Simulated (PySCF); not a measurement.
# KF (SMILES [F][K]): CCSDT/STO-3G

Aim: the vertical singlet–triplet gap of KF at CCSDT/STO-3G, from 2 runs. The job is set up through a Python script.

The results are computed with PySCF 2.14.0.

8 further runs of the same task are left out: 1 that didn't finish, 7 set aside as unsound or not needed.

## 1. Starting point

KF has 2 atoms, charge 0, and is taken as a singlet. As SMILES, `[F][K]`. The coordinates come from a PBE0-D4/def2-TZVP relaxation.

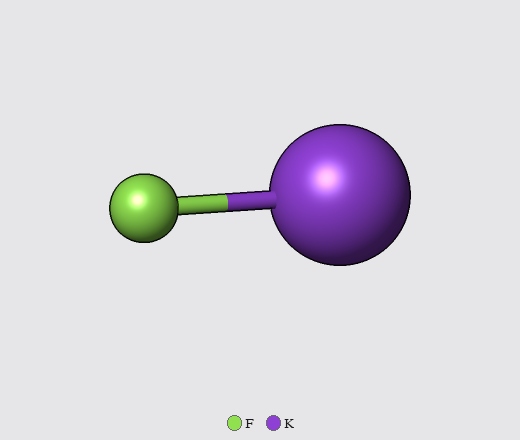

Viewed from a chosen angle; fluorine green, potassium purple.

## 2. The energy at CCSDT/STO-3G

Contents of run.py:

```python
from pyscf import gto, scf, cc

mol = gto.M(
    atom='''
F      1.787870    -0.684837     0.888927
K     -1.732123     0.571075    -0.881179
''',
    charge=0,
    unit='bohr',
    max_memory=1860,
    verbose=4,
    basis='sto-3g',
)

calc0 = scf.RHF(mol)
calc0.conv_tol = 1e-10
calc0.kernel()
if not calc0.converged:
    calc0 = calc0.newton().run(calc0.mo_coeff, calc0.mo_occ)

mycc = cc.CCSDT(calc0, frozen=6)
mycc.kernel()
e_final = mycc.e_tot
print('E = %.10f Eh' % e_final)
```

The run is started by

```sh
$ OMP_NUM_THREADS=1 python run.py
```

Log:

```text
PySCF version 2.14.0

[INPUT] num. atoms = 2
[INPUT] num. electrons = 28
[INPUT] charge = 0
[INPUT] spin (= nelec alpha-beta = 2S) = 0
[INPUT] symmetry False subgroup None
[INPUT] Mole.unit = bohr
[INPUT] Symbol           X                Y                Z      unit          X                Y                Z       unit  Magmom
[INPUT]  1 F      0.946100060088  -0.362400133595   0.470399910571 AA    1.787870000000  -0.684837000000   0.888927000000 Bohr   0.0
[INPUT]  2 K     -0.916600018110   0.302199875726  -0.466299845541 AA   -1.732123000000   0.571075000000  -0.881179000000 Bohr   0.0

nuclear repulsion = 41.3510086077017
number of shells = 10
number of NR pGTOs = 54
number of NR cGTOs = 18
basis = sto-3g
ecp = {}

[... 39 lines left out ...]
converged SCF energy = -691.032521758867
[... 16 lines left out ...]
WARN: A large `blksize` is being used, which may cause large memory consumption
[... 13 lines left out ...]
Init t2, MP2 energy = -691.082250092766  E_corr(MP2) -0.049728333899
[... 24 lines left out ...]
RCCSDT converged
[... 3 lines left out ...]
E = -691.1063324104 Eh
```

Run time: 1.3 s. Hardware: 1 thread of Arm Neoverse V1, shared host; peak memory 0.1 GiB.

## 3. The triplet

Contents of input.py:

```python
from pyscf import gto, scf, cc

mol = gto.Mole()
mol.atom = [
    ('F', (0.946100, -0.362400, 0.470400)),
    ('K', (-0.916600, 0.302200, -0.466300)),
]
mol.verbose = 4
mol.spin = 2
mol.max_memory = 1860
mol.basis = 'sto-3g'
mol.build()

myscf = scf.UHF(mol)
myscf.conv_tol = 1e-10
myscf.kernel()
if not myscf.converged:
    myscf = myscf.newton().run(myscf.mo_coeff, myscf.mo_occ)

mycc = cc.CCSDT(myscf, frozen=6)
mycc.kernel()
energy = mycc.e_tot
print('E = %.10f Eh' % energy)
```

The run is started by

```sh
$ OMP_NUM_THREADS=1 python input.py
```

Log:

```text
PySCF version 2.14.0

[INPUT] num. atoms = 2
[INPUT] num. electrons = 28
[INPUT] charge = 0
[INPUT] spin (= nelec alpha-beta = 2S) = 2
[INPUT] symmetry False subgroup None
[INPUT] Mole.unit = angstrom
[INPUT] Symbol           X                Y                Z      unit          X                Y                Z       unit  Magmom
[INPUT]  1 F      0.946100000000  -0.362400000000   0.470400000000 AA    1.787869886451  -0.684836747542   0.888927168995 Bohr   0.0
[INPUT]  2 K     -0.916600000000   0.302200000000  -0.466300000000 AA   -1.732122965776   0.571075234844  -0.881179291885 Bohr   0.0

nuclear repulsion = 41.3510079463002
number of shells = 10
number of NR pGTOs = 54
number of NR cGTOs = 18
basis = sto-3g
ecp = {}

******** <class 'pyscf.scf.uhf.UHF'> ********
method = UHF
initial guess = minao
damping factor = 0
level_shift factor = 0
DIIS = <class 'pyscf.scf.diis.CDIIS'>
diis_start_cycle = 1
diis_space = 8
diis_damp = 0
SCF conv_tol = 1e-10
SCF conv_tol_grad = None
SCF max_cycles = 50
direct_scf = True
direct_scf_tol = 1e-13
number electrons alpha = 15  beta = 13
Set gradient conv threshold to 1e-05
init E= -690.278425836606
[... the frontier-level lines of each cycle are left out ...]

[... 38 lines left out ...]
converged SCF energy = -691.036566105899  <S^2> = 2.0007476  2S+1 = 3.0004984
[... 17 lines left out ...]
WARN: A large `blksize_v_aaa` is being used, which may cause large memory consumption
[... 3 lines left out ...]
WARN: A large `blksize_v_aab` is being used, which may cause large memory consumption
[... 10 lines left out ...]
Init t2, MP2 energy = -0.0131690772313937
[... 17 lines left out ...]
UCCSDT converged
[... 3 lines left out ...]
E = -691.0522960617 Eh
```

Wall time 1.8 s (1 thread of Arm Neoverse V1, shared host); peak memory 0.11 GiB.

## 4. What came out

Level: CCSDT/STO-3G, 6 core orbitals frozen.

```
                                                           quantity          value
                                              singlet: total energy  -691.10633 Eh
                      singlet: dipole moment (Hartree–Fock density)         6.23 D
                       singlet: HOMO energy (Hartree–Fock orbitals)       -4.09 eV
                       singlet: LUMO energy (Hartree–Fock orbitals)        4.97 eV
                     singlet: HOMO–LUMO gap (Hartree–Fock orbitals)        9.06 eV
               singlet: correlation energy (6 core orbitals frozen)      -73.8 mEh
                                             singlet: T1 diagnostic          0.053
                                              triplet: total energy  -691.05230 Eh
                      triplet: dipole moment (Hartree–Fock density)         2.05 D
triplet: HOMO energy (Hartree–Fock orbitals) (highest over α and β)       -1.30 eV
 triplet: LUMO energy (Hartree–Fock orbitals) (lowest over α and β)        5.16 eV
               triplet: correlation energy (6 core orbitals frozen)      -15.7 mEh
                         triplet: ⟨S²⟩ of the reference determinant          2.001
                                             triplet: T1 diagnostic          0.003
                   vertical energy of the triplet above the singlet       1.470 eV
```

In words: At this shape the triplet lies 1.47 eV (34 kcal/mol) above the singlet. In a minimal basis such a difference can be off by several eV, whatever the method. The T1 diagnostic (singlet) of 0.053 is above the customary mark for such species, so a single reference may not serve.
